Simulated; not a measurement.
# AlGaAs₂ seen along its three axes

AlGaAs₂ (space group P4̄m2, No. 115); a = 4.015 Å and c = 5.661 Å. Cell and atoms were relaxed with r²SCAN.

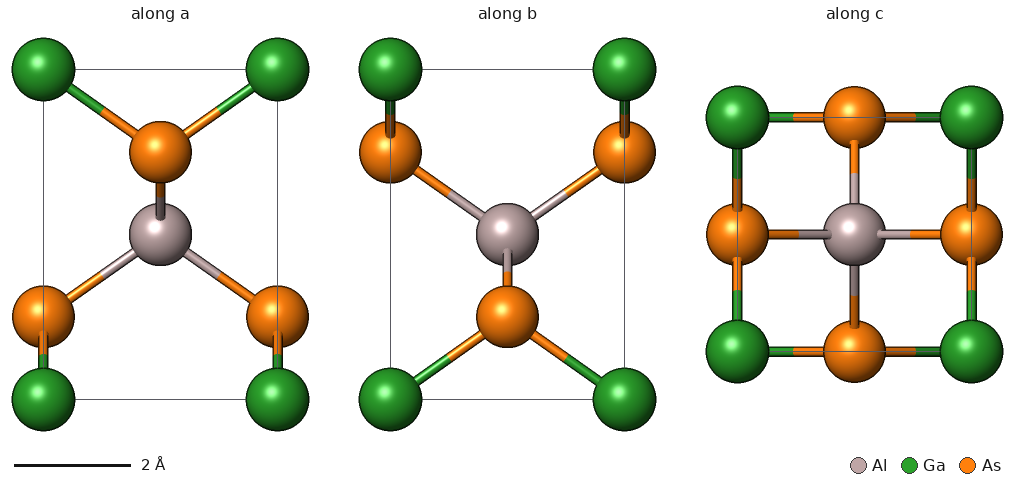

Down c the outline of the cell is a square, 4.01 Å on a side. The other two views show the cell's height c = 5.66 Å.

Atoms that lie behind one another merge in such a view: the 13 balls drawn show at 8 places down a, 8 places down b and 9 places down c.

This arrangement was built for the calculation; it isn't taken from a measured crystal.

Cost of the run (cell relaxation, r2SCAN, AlGaAs2, 4 atoms, k-mesh 6×6×4, cutoff 500 eV): 22 s of wall time on 4 threads of Intel Xeon at 2.50GHz (Skylake/Cascade Lake), shared host.
